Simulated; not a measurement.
Geometry relaxation of Si (part 1 of 2)

- system: Si (3 atoms in the cell)
- method: DFT, PBE, plane waves, PAW, no spin polarisation

The structure was made by a generator, so it may or may not be a known phase. Figures and captions count atoms from 1; the log counts them from 0 in places.

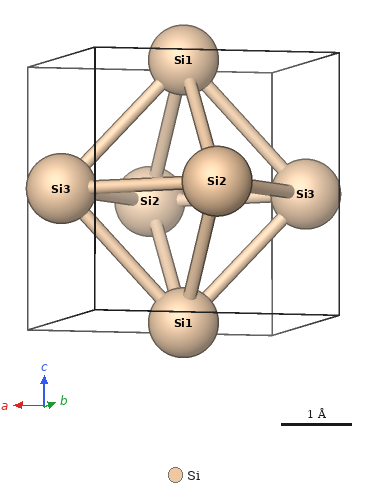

*The structure as given in the input (ball-and-stick view of the cell of the calculation, seen at an oblique angle; atoms are numbered from 1 in the order of the input). An atom can appear more than once, as a periodic image.*

Near neighbours in the periodic cell (some may lie outside the picture): Si has 8 Si at 2.56 to 2.61 Å.

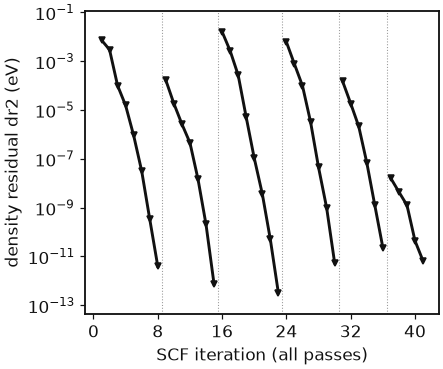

*Convergence of the self-consistent field: density residual dr2 against the SCF iteration. The dotted lines part the SCF passes of the relaxation: geometry steps, rejected trials and re-solves on a re-selected basis.*

The 6 passes take 5 to 8 iterations each, 41 in all.

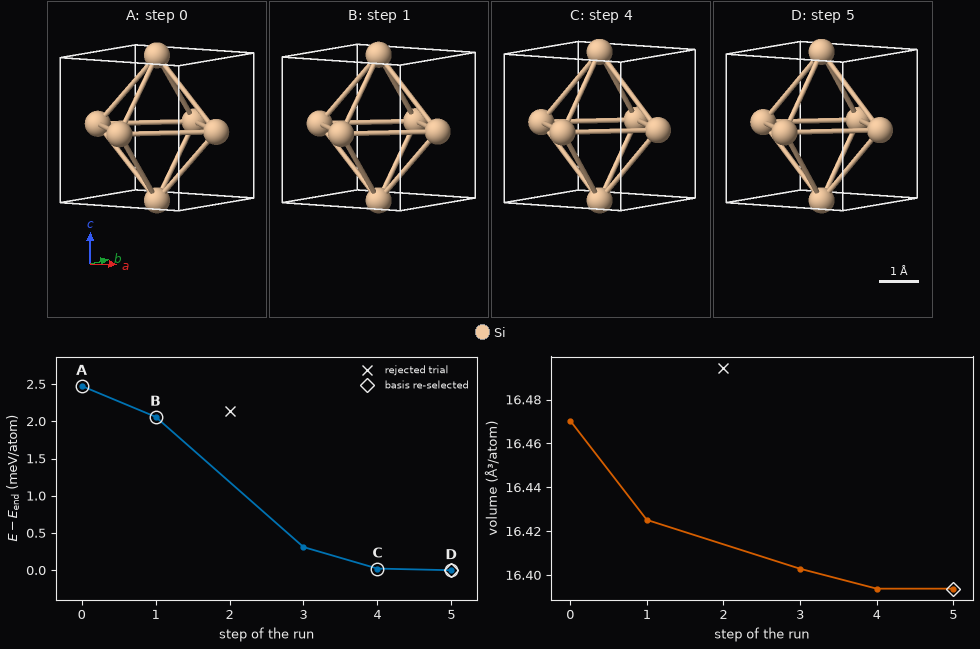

*Frames of the relaxation (ball-and-stick view of the cell of the calculation, seen at an oblique angle) above the curves, on which the letters mark them (the first geometry is step 0 here and step 1 in the log).*

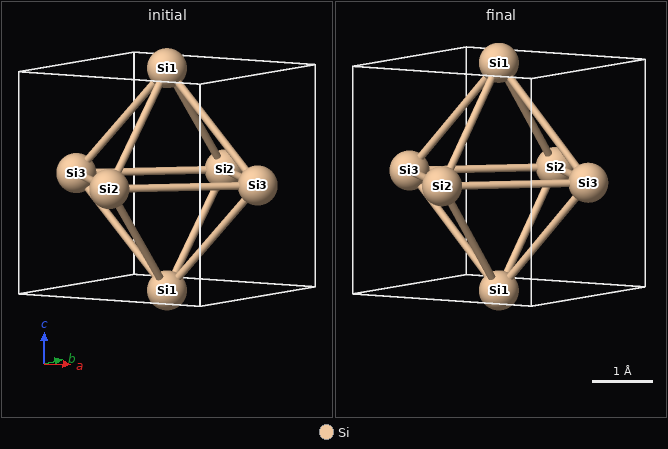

*Before (left) and after (right) the relaxation, at one scale (ball-and-stick view of the cell of the calculation, seen at an oblique angle).*

No atom moves by more than 0.005 Å relative to the cell. The drawn cell changes as follows: a = b 3.622 → 3.571 Å (−1.4 %), c 3.766 → 3.858 Å (+2.4 %); the volume changes by −0.5 %. Among the contacts that change: Si2–Si3 2.561 → 2.525 Å, Si1–Si2 2.613 → 2.628 Å. The space group stays P4/mmm (No. 123). After 4 geometry steps the energy has fallen by 2.5 meV per atom. All forces vanish by symmetry, so only the cell relaxes. The pressure goes from −0.37 to 0.01 GPa. The line search rejected the trial step at point 2 (counted from 0) and went back. A last SCF at the same geometry on a re-selected plane-wave basis shifts the energy by next to nothing (0.0 meV per atom). (Atoms are counted from 1 in the order of the input.)

The input and output of the run follow.

## Input
```yaml
crystal:
  lattice:
    - [3.6222161835, 0.0, 0.0]
    - [0.0, 3.6222161835, 0.0]
    - [0.0, 0.0, 3.7659688713]
  atoms:
    - { symbol: Si, position: [0.5, 0.5, 0.0] }
    - { symbol: Si, position: [0.5, 0.0, 0.5] }
    - { symbol: Si, position: [0.0, 0.5, 0.5] }
basis:
  ecutwfc: 420
kpoints:
  mp_grid: { grid: [12, 12, 12] }
hamiltonian:
  xc: pbe
scf:
  occupations: { method: tetrahedron }
output:
  forces: true
  eigenvalues: true
  stress: true
relax:
  adjacent_minimum: "off"
  f_tol: 0.01
  max_steps: 80
  cell: { stress_tol: 0.05 }
```

Launch command:
```bash
dft run input.yaml --threads 1 --pin off --max-ram 2560MiB --backend cpu --events-out ev --progress --plain --runs-dir out
```

## What the program printed
```
Warning: relax: with tetrahedron occupations the Hellmann–Feynman forces and the energy need not agree along the walk (scf.occupations.method in the input reference, under Limitations); prefer a smearing scheme for the relaxation and re-run the relaxed geometry with tetrahedron occupations for the final energies/DOS
Warning: output.forces, output.stress, relax.cell or npt_langevin: where a Kohn–Sham band that disperses or a degenerate level is filled in part under the method tetrahedron, the forces or the stress that this run publishes need not agree with its energy (scf.occupations.method in the input reference, under Limitations); prefer a smearing scheme for the forces or the stress
Engine: dft, x86_64-unknown-linux-gnu
Pseudopotentials: kind: paw
Pseudopotential: Si, paw, valence charge 4, recommended cutoff 420 eV (normal), Si.paw
Functional definition: PBE
  parameter kappa = 0.804
  parameter beta = 0.06672455060314922
  exchange = pbe_x(kappa = kappa, mu = beta*pi^2/3)
  correlation = pbe_c(beta = beta)
Crystal: 3 atoms, lattice volume = 49.411 Å³
Basis set: ecut = 420 eV, 957 PW (Γ), exchange–correlation on 50×50×54 points (8 copies of the dense FFT grid, shifted against one another)
Bands: 10, of which v1, the nominal top of the filled ones, is band 6 counted from 1 (5 counted from 0)
Symmetry: 16 space group operations
Space group: P4/mmm (ITA 123), of the structure as read, at distance tolerance 3.7e-5 Å
k-points: 196 of 1728
Non-local potential: Si, projectors of the file, l = 0: 2, l = 1: 2, l = 2: 2
PAW form: soft (Blöchl's): semilocal exchange-correlation on the pseudo side does not see the compensation charge
PAW one-centre angular grid: Si, 110 points (default); XC on 64 Gauss nodes
Initial density: superposition of atomic densities (neutral atoms: chi_scale 0, normalization atom), corrected by the library's trained network
Initial wavefunctions: pseudopotential atomic-orbital guess
Functional: x = pbe(κ = 0.804, μ = 0.2195149727645171), c = pbe(β = 0.06672455060314922)
SCF iter   1: F=—  HF=-1906.039566 eV  |F-HF|=—  |Δ(HF+E_count)|=         —  Δρ=2.61e-3  dr2=7.37e-3  ethr=1.77e-3  ⟨swp⟩=6.6  Hψ=16195  notcnv=0
preconditioner: auto → none  [metal: no gap  n_scr=6 (ndim 8)  ℏωp=18.3 eV  f_vac=0.000  sad-step TF]
SCF iter   2: F=—  HF=-1906.039270 eV  |F-HF|=—  |Δ(HF+E_count)|=   2.96e-4  Δρ=1.63e-3  dr2=2.97e-3  ethr=6.15e-5  ⟨swp⟩=1.8  Hψ=4034  notcnv=0
SCF iter   3: F=—  HF=-1906.039500 eV  |F-HF|=—  |Δ(HF+E_count)|=   2.30e-4  Δρ=3.04e-4  dr2=1.01e-4  ethr=2.48e-5  ⟨swp⟩=2.0  Hψ=3808  notcnv=0
SCF iter   4: F=—  HF=-1906.039558 eV  |F-HF|=—  |Δ(HF+E_count)|=   5.86e-5  Δρ=1.28e-4  dr2=1.54e-5  ethr=8.40e-7  ⟨swp⟩=2.6  Hψ=3940  notcnv=0
SCF iter   5: F=—  HF=-1906.039531 eV  |F-HF|=—  |Δ(HF+E_count)|=   2.78e-5  Δρ=3.63e-5  dr2=9.07e-7  ethr=1.28e-7  ⟨swp⟩=2.5  Hψ=3617  notcnv=0
SCF iter   6: F=—  HF=-1906.039529 eV  |F-HF|=—  |Δ(HF+E_count)|=   1.34e-6  Δρ=6.62e-6  dr2=3.16e-8  ethr=7.56e-9  ⟨swp⟩=2.4  Hψ=3701  notcnv=0
SCF iter   7: F=—  HF=-1906.039529 eV  |F-HF|=—  |Δ(HF+E_count)|=   3.81e-7  Δρ=7.07e-7  dr2=3.40e-10  ethr=2.63e-10  ⟨swp⟩=2.6  Hψ=3877  notcnv=0
SCF iter   8: F=-1906.039529 eV  HF=-1906.039529 eV  |F-HF|=2.27e-12  |Δ(HF+E_count)|=   1.89e-9  Δρ=7.42e-8  dr2=3.95e-12  ethr=1.00e-12  ⟨swp⟩=6.8  Hψ=9313  notcnv=0
SCF 1 converged in 8 iterations: F = -1906.039529 eV  dr2 = 3.95e-12
  greatest PAW one-centre occupation: 0.667 electrons in one spin orbital (limit 2), on the Si atom at site 0 (counted from 0), in its partial waves of l = 0
relax step   1: F+E_penalty+E_count = -1906.03952895 eV  Δ(F+E_penalty+E_count) = +0.000e0 eV  max|allowed force component| = 2.301e-30 eV/Å  Δτ_max = 0.0000 Å  P = -0.370 GPa  Ω = 49.411 Å³  (8 SCF iters, accepted)
Crystal: 3 atoms, lattice volume = 49.275 Å³
Initial density: handed on by an earlier stage of this run
Initial wavefunctions: those handed on with the density
iter 1 solved again at ethr=1.11e-6 eV; its pass at ethr=3.10e-3 eV (dr2=1.33e-4 eV) is discarded
SCF iter   1: F=—  HF=-1906.040872 eV  |F-HF|=—  |Δ(HF+E_count)|=         —  Δρ=4.76e-4  dr2=1.68e-4  ethr=1.11e-6  ⟨swp⟩=3.2  Hψ=16960  notcnv=0
preconditioner: auto → none  [metal: no gap  n_scr=6 (ndim 8)  ℏωp=18.3 eV  f_vac=0.000]
SCF iter   2: F=—  HF=-1906.040770 eV  |F-HF|=—  |Δ(HF+E_count)|=   1.02e-4  Δρ=1.83e-4  dr2=1.85e-5  ethr=1.11e-6  ⟨swp⟩=2.2  Hψ=3724  notcnv=0
SCF iter   3: F=—  HF=-1906.040773 eV  |F-HF|=—  |Δ(HF+E_count)|=   3.08e-6  Δρ=9.08e-5  dr2=2.67e-6  ethr=1.54e-7  ⟨swp⟩=2.5  Hψ=3627  notcnv=0
SCF iter   4: F=—  HF=-1906.040771 eV  |F-HF|=—  |Δ(HF+E_count)|=   1.57e-6  Δρ=3.56e-5  dr2=4.59e-7  ethr=2.23e-8  ⟨swp⟩=1.9  Hψ=2216  notcnv=0
SCF iter   5: F=—  HF=-1906.040771 eV  |F-HF|=—  |Δ(HF+E_count)|=   1.12e-7  Δρ=6.94e-6  dr2=1.50e-8  ethr=3.82e-9  ⟨swp⟩=3.0  Hψ=3620  notcnv=0
SCF iter   6: F=—  HF=-1906.040771 eV  |F-HF|=—  |Δ(HF+E_count)|=   5.99e-8  Δρ=8.46e-7  dr2=2.06e-10  ethr=1.25e-10  ⟨swp⟩=3.0  Hψ=3753  notcnv=0
SCF iter   7: F=-1906.040771 eV  HF=-1906.040771 eV  |F-HF|=2.05e-12  |Δ(HF+E_count)|=   1.20e-8  Δρ=4.48e-8  dr2=7.36e-13  ethr=1.00e-12  ⟨swp⟩=6.3  Hψ=9019  notcnv=0
SCF 2 converged in 7 iterations: F = -1906.040771 eV  dr2 = 7.36e-13
  greatest PAW one-centre occupation: 0.668 electrons in one spin orbital (limit 2), on the Si atom at site 0 (counted from 0), in its partial waves of l = 0
relax step   2: F+E_penalty+E_count = -1906.04077121 eV  Δ(F+E_penalty+E_count) = -1.242e-3 eV  max|allowed force component| = 2.166e-31 eV/Å  Δτ_max = 0.0000 Å  P = -0.145 GPa  Ω = 49.275 Å³  energy of the carried Pulay correction = +1.355e-5 eV  (7 SCF iters, accepted)
Crystal: 3 atoms, lattice volume = 49.484 Å³
Basis set: ecut = 420 eV, 969 PW (Γ), exchange–correlation on 50×50×54 points (8 copies of the dense FFT grid, shifted against one another)
iter 1 solved again at ethr=1.24e-4 eV; its pass at ethr=3.10e-3 eV (dr2=1.49e-2 eV) is discarded
SCF iter   1: F=—  HF=-1906.044675 eV  |F-HF|=—  |Δ(HF+E_count)|=         —  Δρ=4.33e-3  dr2=1.62e-2  ethr=1.24e-4  ⟨swp⟩=1.1  Hψ=17818  notcnv=0
SCF iter   2: F=—  HF=-1906.041120 eV  |F-HF|=—  |Δ(HF+E_count)|=   3.56e-3  Δρ=1.76e-3  dr2=2.68e-3  ethr=1.24e-4  ⟨swp⟩=2.3  Hψ=3682  notcnv=0
SCF iter   3: F=—  HF=-1906.040513 eV  |F-HF|=—  |Δ(HF+E_count)|=   6.07e-4  Δρ=9.16e-4  dr2=2.71e-4  ethr=2.23e-5  ⟨swp⟩=2.4  Hψ=3577  notcnv=0
SCF iter   4: F=—  HF=-1906.040524 eV  |F-HF|=—  |Δ(HF+E_count)|=   1.10e-5  Δρ=1.35e-4  dr2=5.08e-6  ethr=2.26e-6  ⟨swp⟩=2.4  Hψ=2904  notcnv=0
SCF iter   5: F=—  HF=-1906.040518 eV  |F-HF|=—  |Δ(HF+E_count)|=   6.17e-6  Δρ=1.73e-5  dr2=1.07e-7  ethr=4.23e-8  ⟨swp⟩=2.7  Hψ=3825  notcnv=0
SCF iter   6: F=—  HF=-1906.040518 eV  |F-HF|=—  |Δ(HF+E_count)|=   3.10e-8  Δρ=2.99e-6  dr2=3.71e-9  ethr=8.91e-10  ⟨swp⟩=2.7  Hψ=3814  notcnv=0  defer=1
SCF iter   7: F=—  HF=-1906.040518 eV  |F-HF|=—  |Δ(HF+E_count)|=   4.97e-8  Δρ=2.43e-7  dr2=5.05e-11  ethr=3.09e-11  ⟨swp⟩=2.4  Hψ=3598  notcnv=0
SCF iter   8: F=-1906.040518 eV  HF=-1906.040518 eV  |F-HF|=6.82e-13  |Δ(HF+E_count)|=   1.55e-9  Δρ=3.81e-8  dr2=3.22e-13  ethr=1.00e-12  ⟨swp⟩=6.0  Hψ=8473  notcnv=0
SCF 3 converged in 8 iterations: F = -1906.040518 eV  dr2 = 3.22e-13
  greatest PAW one-centre occupation: 0.678 electrons in one spin orbital (limit 2), on the Si atom at site 0 (counted from 0), in its partial waves of l = 0
relax step   3: F+E_penalty+E_count = -1906.04051766 eV  Δ(F+E_penalty+E_count) = +2.535e-4 eV  max|allowed force component| = 2.662e-31 eV/Å  Δτ_max = 0.0000 Å  P = -0.418 GPa  Ω = 49.484 Å³  energy of the carried Pulay correction = -8.261e-5 eV  (8 SCF iters, rejected (line search))
Crystal: 3 atoms, lattice volume = 49.209 Å³
Basis set: ecut = 420 eV, 961 PW (Γ), exchange–correlation on 50×50×54 points (8 copies of the dense FFT grid, shifted against one another)
iter 1 solved again at ethr=5.15e-5 eV; its pass at ethr=3.10e-3 eV (dr2=6.18e-3 eV) is discarded
```

Cost: the run behind this (3 atoms in its input) took 14 s of wall time on one thread of AMD EPYC 9R45 (Zen 5), with a peak memory of 0.44 GiB. The host was shared, so the time is rough. The program was a development build.
